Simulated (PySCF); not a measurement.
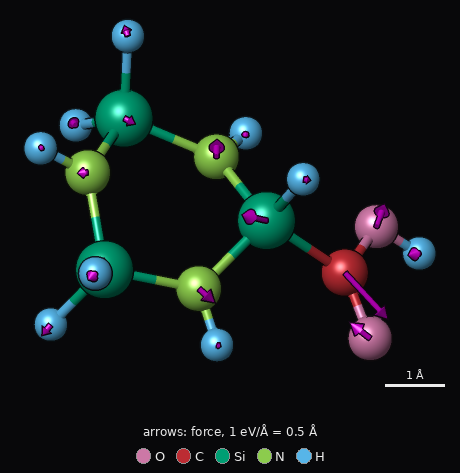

Starting geometry of CH9N3O2Si3 with the computed forces as purple arrows. The picture is a ball-and-stick view, seen at a tilt.

The start comes from GFN2-xTB. Its atoms were then displaced at random by about 0.01 Å.

Level of theory: PBE0-D3(BJ)/def2-SVP geometry optimisation, gas phase in PySCF 2.14.0, density-fitted response routines. 

Q: What follows when this structure is relaxed?

A: It isn't relaxed: the largest force vector, on the C atom, is 2.25 eV/Å. The final displacements have little in common with the starting forces (cosine between the two patterns 0.17). An H atom moves most after the best rigid fit: 0.46 Å. By element the largest moves are H 0.46 Å, O 0.33 Å, N 0.14 Å, Si 0.13 Å, C 0.06 Å. Among the contacts that change: C–Si 1.872 → 1.925 Å, N–Si 1.709 → 1.737 Å, H–Si 1.474 → 1.496 Å, N–Si 1.730 → 1.745 Å. Among the angles between lasting bonds that change: C–Si–N 109.0° → 102.7°, Si–N–H 116.1° → 121.7°, N–Si–N 106.4° → 111.6°. Among other motions, torsion angles change about N–Si by about 20°. Over 16 geometry steps the energy falls by 0.257 eV. Cost: 9.4 min on 1 thread of Intel(R) Xeon(R) Processor @ 2.70GHz (shared host).
